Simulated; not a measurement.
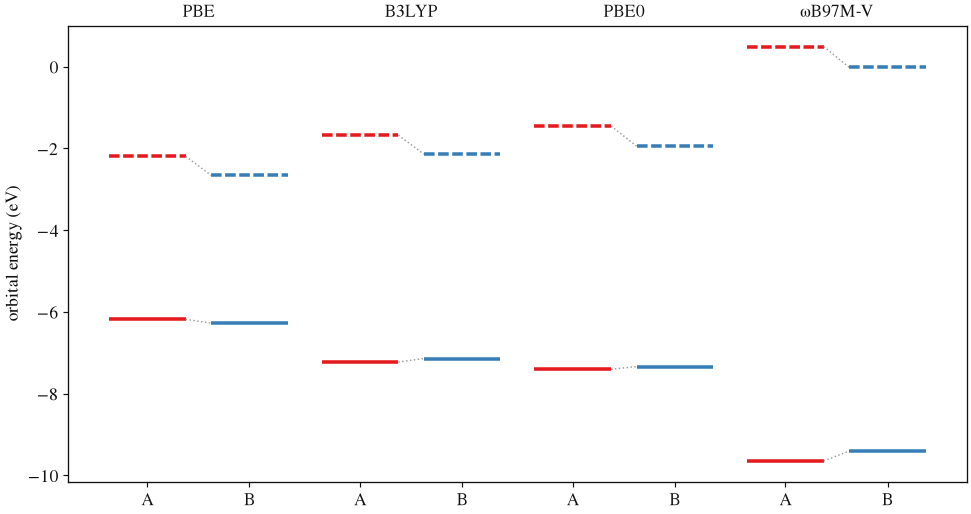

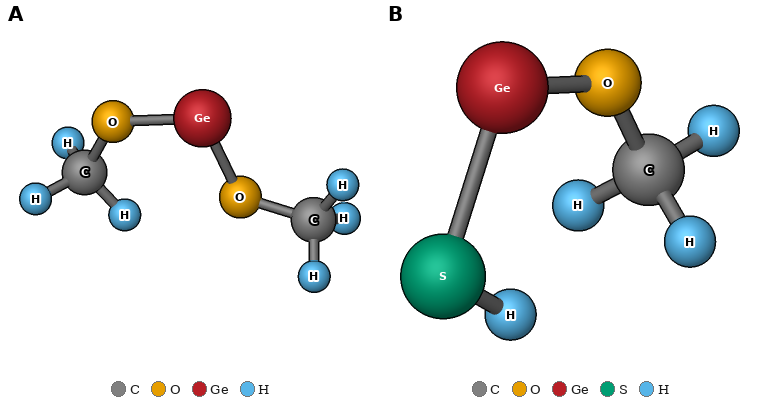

One change: A, C₂H₆GeO₂ (SMILES C[O][Ge][O]C), becomes B, CH₄GeOS (SMILES C[O][Ge][SH]). CH₃O (bound through O) on Ge is replaced by SH. HOMO (solid) and LUMO (dashed) computed in def2-TZVPP at PBE0-D4/def2-TZVP geometries, both minima by their frequencies, gas phase. Empty levels above zero depend strongly on the basis.

### What does the change do to HOMO and LUMO?

PBE: the HOMO falls by 0.10 eV, the LUMO falls by 0.47 eV, and the separation goes from 3.99 to 3.62 eV. B3LYP: the HOMO rises by 0.08 eV, the LUMO falls by 0.46 eV, and the separation goes from 5.55 to 5.00 eV. PBE0: the HOMO rises by 0.07 eV, the LUMO falls by 0.49 eV, and the separation goes from 5.95 to 5.39 eV. ωB97M-V: the HOMO rises by 0.24 eV, the LUMO falls by 0.51 eV, and the separation goes from 10.14 to 9.39 eV.

### Do the functionals agree on the effect?

Not on every direction; the HOMO shift lies between −0.10 and 0.24 eV and the LUMO shift between −0.51 and −0.46 eV, while the separations themselves differ by up to 6.2 eV between functionals.

Note: one conformer of each flexible molecule.
